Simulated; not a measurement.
# 1T-CdI₂ monolayer from above and from the side

1T-CdI₂ monolayer; a = 4.244 Å in the plane. The picture shows the structure after relaxing cell and atoms with PBE with D3(BJ) dispersion.

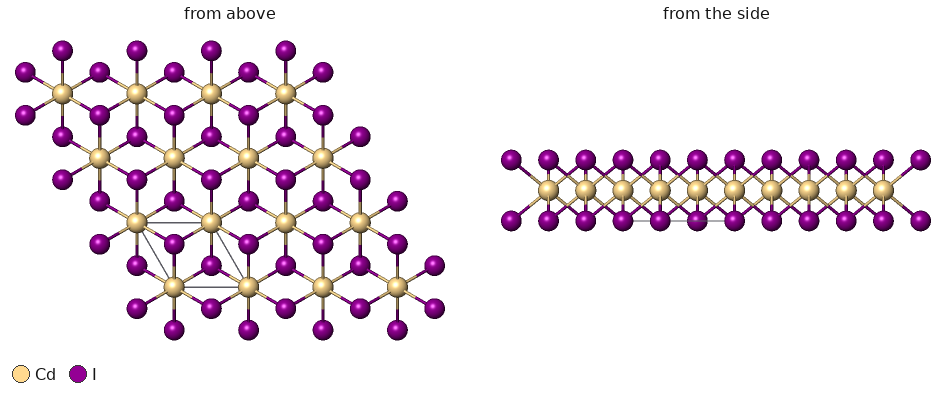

From bottom to top the planes hold I, Cd, I, and the layer measures 3.47 Å from the lowest to the highest nuclei. Each Cd has six I neighbours, 3.00 Å away, at the corners of a regular octahedron. Seen from above, the upper and lower neighbours of Cd show at different places, turned by about 60°, which tells the octahedron from a prism.

Run time: 47 s on 2 threads of Intel Xeon 6975P-C (Granite Rapids), shared host (cell relaxation, PBE-D3(BJ), CdI2, 3 atoms, k-mesh 12×12×1, cutoff 420 eV).
